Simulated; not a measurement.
System: CH$_{6}$N$_{2}$OW (SMILES [CH3][W](=[NH])(=[NH])[OH]).

```xyz
11

C    -1.3149    0.1378    0.7625
N     1.6714   -0.0268    1.3241
N     0.7791    1.5001   -0.9904
O     0.7835   -1.5484   -1.1593
W     0.6263    0.0121   -0.0782
H    -1.4302    1.0178    1.4124
H    -1.5067   -0.7651    1.3660
H    -2.0631    0.2029   -0.0450
H     2.4072    0.2279    1.9727
H     1.1827    2.4105   -1.1874
H     0.8902   -1.5747   -2.1152
```

Geometry: PBE0-D4/def2-SVP; core potentials replace the inner electrons of W.

Level of theory: isolated molecule in a Gaussian basis; Kohn-Sham density functional theory, functional PBE0.

> What can the converged electron density and electron localisation function tell about the bonding?

W–N (1.75 Å): ρ is about 1.6 e/Å³ halfway; the ELF peaks at about 0.75 in the valence shell of N, 0.5 Å from its nucleus, and drops to about 0.35 between the two atoms.
N–H (1.01 Å): ρ is about 2.9 e/Å³ halfway; the ELF climbs to about 1 towards the hydrogen, as it does in any bond to H: a covalent bond by its length.

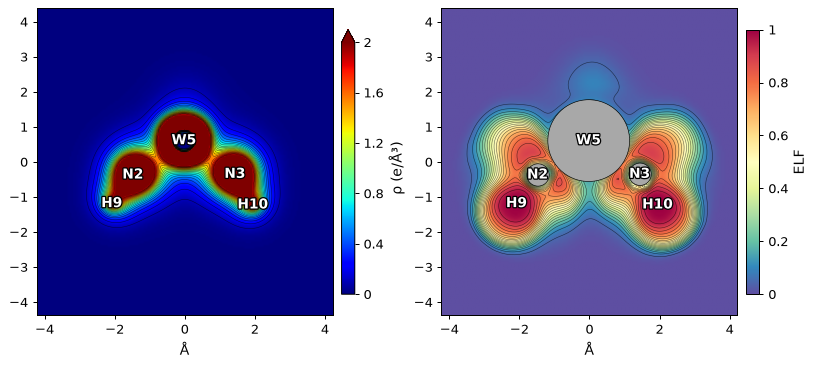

Computed electron density and electron localisation function on the plane of atoms W5, N3 and H10, in this order. Grey discs cover the atomic cores in the ELF map. 

Timing: the run behind this (11 atoms in its input) took 11 s of wall time on 2 threads of Arm Neoverse V1. The command was `dft run input.yaml --threads 2 --pin off --max-ram 5220MiB --events-out events.jsonl --progress --plain --runs-dir runs`. The host was shared, and the program was a development build.
